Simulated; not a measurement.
**CBrFI$_{2}$: geometry relaxation**

System: CBrFI$_{2}$, SMILES FC(Br)(I)I.
Method: RKS SPW92 (LDA)/def2-SVP.

Figures and captions count atoms from 1; the log counts them from 0 in places.

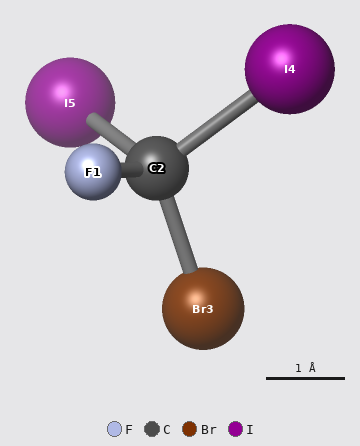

Fig. 1: The structure as given in the input (ball-and-stick view, seen at a tilt; atoms are numbered from 1 in the order of the input).

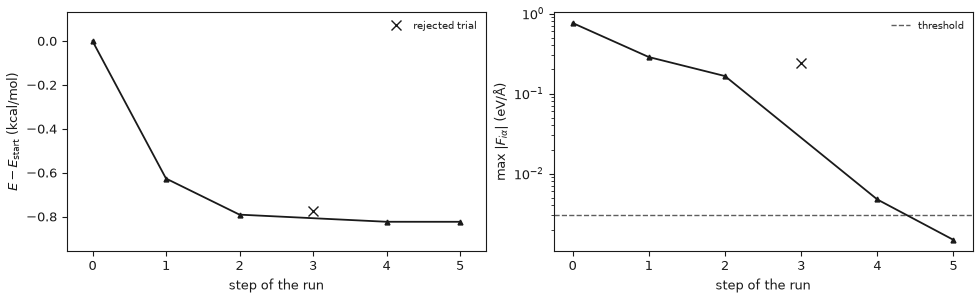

Fig. 2: Progress of the relaxation, step by step (the first geometry is step 0 here and step 1 in the log).

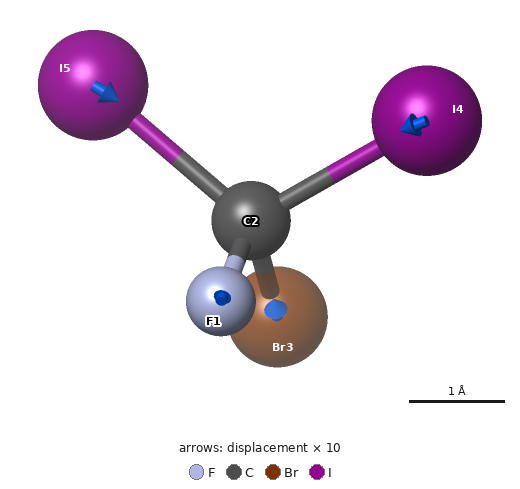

Fig. 3: The starting structure with the displacements as blue arrows, magnified 10 times (ball-and-stick view, seen at a tilt). The two geometries are laid on each other by the best rigid fit. The energy falls by 0.82 kcal/mol in 5 geometry steps. Largest force component: 0.76 eV/Å at the start, 0.0015 eV/Å at the end. The line search rejected the trial step at point 3 (counted from 0) and went back. The largest moves after the best rigid fit, 0.034 Å, are those of I4 and I5. Largest moves by element: I 0.034 Å, Br 0.031 Å, F 0.018 Å, C 0.001 Å. Among the contacts that change: C2–I4 2.204 → 2.172 Å, C2–Br3 1.955 → 1.924 Å, F1–C2 1.335 → 1.317 Å. (Atoms are counted from 1 in the order of the input.)

The input that produced these results follows, with the program's output.

Input:
```yaml
crystal:
  periodic: [false, false, false]
  atoms:
    - { symbol: F, position_ang: [1.176887, -0.889527, 0.18563] }
    - { symbol: C, position_ang: [0.103467, -0.106903, 0.049839] }
    - { symbol: Br, position_ang: [-0.979912, -0.232492, 1.672786] }
    - { symbol: I, position_ang: [-1.04488, -0.808964, -1.695957] }
    - { symbol: I, position_ang: [0.794338, 1.964285, -0.253697] }
basis:
  gaussian: { orbitals: def2-SVP }
hamiltonian:
  xc: lda
output:
  forces: true
relax:
  f_tol: 0.003
  max_steps: 120
```

Launch command:
```bash
dft run input.yaml --threads 1 --pin off --max-ram 2560MiB --backend cpu --events-out ev --progress --plain --runs-dir out
```

Log:
```
The last accepted step is kept in [file] (removed where the run ends without a failure and the disk answers)
Engine: dft, aarch64-unknown-linux-gnu
Functional definition: SPW92
  exchange = slater_x
  correlation = pw_c
1283 factors; their error is unknown
mean field evaluation 1: about -89842.9661 eV, gradient 2.1e1 eV
mean field evaluation 2: about -89839.9803 eV, gradient 4.3e1 eV
mean field evaluation 4: about -89843.6623 eV, gradient 4.4e0 eV
mean field evaluation 8: about -89843.7007 eV, gradient 4.5e-2 eV
mean field evaluation 16: about -89843.6268 eV, gradient 3.4e-5 eV
mean field -89843.62677422 eV, -3301.6923857551 hartree, gradient 3.4e-5 eV, S^2 0.000000; 0 other end points of the search recorded, 0 dependent functions left out
the calculation of the forces begins
reference -89843.62680127 eV, -3301.6923867491 hartree; 50, 50 occupied and 62, 62 virtual orbitals, 1283 factors
relax step   1: F+E_penalty+E_count = -89843.62677422 eV  Δ(F+E_penalty+E_count) = +0.000e0 eV  max|allowed force component| = 7.623e-1 eV/Å  Δτ_max = 0.0000 Å  (26 SCF iters, accepted)
these checks for a lower state are left out or cut short: starts, cluster_reference, orbital_swaps, neighbouring_geometries, increment
1283 factors; their error is unknown
mean field -89843.65393203 eV, -3301.6933837862 hartree, gradient 1.8e-5 eV, S^2 0.000000; 0 other end points of the search recorded, 0 dependent functions left out
the calculation of the forces begins
reference -89843.65395881 eV, -3301.6933847705 hartree; 50, 50 occupied and 62, 62 virtual orbitals, 1283 factors
relax step   2: F+E_penalty+E_count = -89843.65393203 eV  Δ(F+E_penalty+E_count) = -2.716e-2 eV  max|allowed force component| = 2.862e-1 eV/Å  Δτ_max = 0.0572 Å  (29 SCF iters, accepted)
these checks for a lower state are left out or cut short: starts, cluster_reference, orbital_swaps, neighbouring_geometries, increment
1283 factors; their error is unknown
mean field -89843.66106881 eV, -3301.6936460580 hartree, gradient 1.8e-5 eV, S^2 0.000000; 0 other end points of the search recorded, 0 dependent functions left out
the calculation of the forces begins
reference -89843.66109574 eV, -3301.6936470477 hartree; 50, 50 occupied and 62, 62 virtual orbitals, 1283 factors
relax step   3: F+E_penalty+E_count = -89843.66106881 eV  Δ(F+E_penalty+E_count) = -7.137e-3 eV  max|allowed force component| = 1.656e-1 eV/Å  Δτ_max = 0.0299 Å  (29 SCF iters, accepted)
these checks for a lower state are left out or cut short: starts, cluster_reference, orbital_swaps, neighbouring_geometries, increment
1283 factors; their error is unknown
mean field evaluation 32: about -89843.7245 eV, gradient 2.2e0 eV
mean field -89843.66031672 eV, -3301.6936184194 hartree, gradient 1.6e-5 eV, S^2 0.000000; 0 other end points of the search recorded, 0 dependent functions left out
the calculation of the forces begins
reference -89843.66034361 eV, -3301.6936194075 hartree; 50, 50 occupied and 62, 62 virtual orbitals, 1283 factors
relax step   4: F+E_penalty+E_count = -89843.66031672 eV  Δ(F+E_penalty+E_count) = +7.521e-4 eV  max|allowed force component| = 2.389e-1 eV/Å  Δτ_max = 0.0226 Å  (29 SCF iters, rejected (line search))
these checks for a lower state are left out or cut short: starts, cluster_reference, orbital_swaps, neighbouring_geometries, increment
1283 factors; their error is unknown
mean field -89843.66247739 eV, -3301.6936978224 hartree, gradient 1.6e-5 eV, S^2 0.000000; 0 other end points of the search recorded, 0 dependent functions left out
the calculation of the forces begins
reference -89843.66250429 eV, -3301.6936988111 hartree; 50, 50 occupied and 62, 62 virtual orbitals, 1283 factors
relax step   5: F+E_penalty+E_count = -89843.66247739 eV  Δ(F+E_penalty+E_count) = -1.409e-3 eV  max|allowed force component| = 4.753e-3 eV/Å  Δτ_max = 0.0105 Å  (30 SCF iters, accepted)
these checks for a lower state are left out or cut short: starts, cluster_reference, orbital_swaps, neighbouring_geometries, increment
1283 factors; their error is unknown
mean field -89843.66248307 eV, -3301.6936980313 hartree, gradient 6.2e-5 eV, S^2 0.000000; 0 other end points of the search recorded, 0 dependent functions left out
the calculation of the forces begins
reference -89843.66250998 eV, -3301.6936990200 hartree; 50, 50 occupied and 62, 62 virtual orbitals, 1283 factors
relax step   6: F+E_penalty+E_count = -89843.66248307 eV  Δ(F+E_penalty+E_count) = -5.685e-6 eV  max|allowed force component| = 1.485e-3 eV/Å  Δτ_max = 0.0012 Å  (19 SCF iters, accepted)
1283 factors; their error is unknown
mean field evaluation 64: about -89843.6625 eV, gradient 5.5e-4 eV
mean field -89843.66248307 eV, -3301.6936980313 hartree, gradient 6.2e-5 eV, S^2 0.000000; 1 other end points of the search recorded, 0 dependent functions left out
the calculation of the forces begins
reference -89843.66250998 eV, -3301.6936990200 hartree; 50, 50 occupied and 62, 62 virtual orbitals, 1283 factors
Total energy: -89843.66250998 eV, -3301.6936990200 hartree
Atom 0 at     1.162636    -0.879094     0.184205 Å, force    -0.000644    -0.001105    -0.001407 eV/Å
Atom 1 at     0.103247    -0.107534     0.050965 Å, force     0.000343     0.001162     0.001485 eV/Å
Atom 2 at    -0.965505    -0.227970     1.645999 Å, force    -0.000441    -0.000370    -0.001053 eV/Å
Atom 3 at    -1.029737    -0.793235    -1.670638 Å, force     0.000653    -0.000468     0.001236 eV/Å
Atom 4 at     0.779259     1.934232    -0.251930 Å, force     0.000089     0.000781    -0.000261 eV/Å
Dipole moment:    -0.067380     0.055143    -0.020426 e Å
```

Trajectory as extended XYZ (Å, eV, eV/Å), 6 frames, from step=1 to step=6:
```
5
Properties=species:S:1:pos:R:3:forces:R:3 step=1 energy=-89843.62677
F     1.1769   -0.8895    0.1856   -0.7623   0.5545  -0.0930
C     0.1035   -0.1069    0.0498    0.3424  -0.3074   0.1528
Br   -0.9799   -0.2325    1.6728    0.3378   0.0480  -0.5228
I    -1.0449   -0.8090   -1.6960    0.2542   0.1740   0.3986
I     0.7943    1.9643   -0.2537   -0.1721  -0.4691   0.0643
5
Properties=species:S:1:pos:R:3:forces:R:3 step=2 energy=-89843.65393
F     1.1695   -0.8828    0.1825   -0.1295   0.0776   0.0135
C     0.1068   -0.1069    0.0453    0.0934  -0.1815   0.2320
Br   -0.9703   -0.2235    1.6433    0.0479  -0.0329   0.0012
I    -1.0206   -0.7759   -1.6562   -0.1499  -0.1494  -0.2360
I     0.7645    1.9155   -0.2564    0.1381   0.2862  -0.0106
5
Properties=species:S:1:pos:R:3:forces:R:3 step=3 energy=-89843.66107
F     1.1620   -0.8772    0.1808   -0.0752   0.0671  -0.0309
C     0.1016   -0.1016    0.0422    0.0752  -0.1372   0.1656
Br   -0.9667   -0.2267    1.6446    0.0185   0.0129  -0.0472
I    -1.0308   -0.8021   -1.6660   -0.0138   0.0223  -0.0475
I     0.7838    1.9341   -0.2431   -0.0047   0.0350  -0.0399
5
Properties=species:S:1:pos:R:3:forces:R:3 step=4 energy=-89843.66032 accepted=F
F     1.1658   -0.8791    0.1799    0.0778  -0.0979   0.0886
C     0.1054   -0.1140    0.0607   -0.0808   0.1794  -0.2389
Br   -0.9679   -0.2247    1.6425   -0.0104  -0.0429   0.0953
I    -1.0308   -0.7911   -1.6712    0.0170  -0.0037   0.0354
I     0.7773    1.9353   -0.2533   -0.0036  -0.0350   0.0196
5
Properties=species:S:1:pos:R:3:forces:R:3 step=5 energy=-89843.66248
F     1.1628   -0.8790    0.1833   -0.0007  -0.0007   0.0048
C     0.1034   -0.1073    0.0508   -0.0007   0.0000  -0.0014
Br   -0.9660   -0.2276    1.6454    0.0024  -0.0019   0.0020
I    -1.0299   -0.7942   -1.6700   -0.0001   0.0025  -0.0026
I     0.7797    1.9345   -0.2510   -0.0009   0.0001  -0.0027
5
Properties=species:S:1:pos:R:3:forces:R:3 step=6 energy=-89843.66248
F     1.1626   -0.8791    0.1842   -0.0006  -0.0011  -0.0014
C     0.1032   -0.1075    0.0510    0.0003   0.0012   0.0015
Br   -0.9655   -0.2280    1.6460   -0.0004  -0.0004  -0.0011
I    -1.0297   -0.7932   -1.6706    0.0007  -0.0005   0.0012
I     0.7793    1.9342   -0.2519    0.0001   0.0008  -0.0003
```

Results in brief:

```tsv
quantity	value
outcome	converged
total energy	−89843.6625 eV
mean-field energy	−89843.6625 eV
largest force (length of the vector) at the end	0.002 eV/Å
hardware	1 thread of Arm Neoverse N1, 98 GiB of memory available, shared host
wall time	33 s
peak memory	0.16 GiB
```
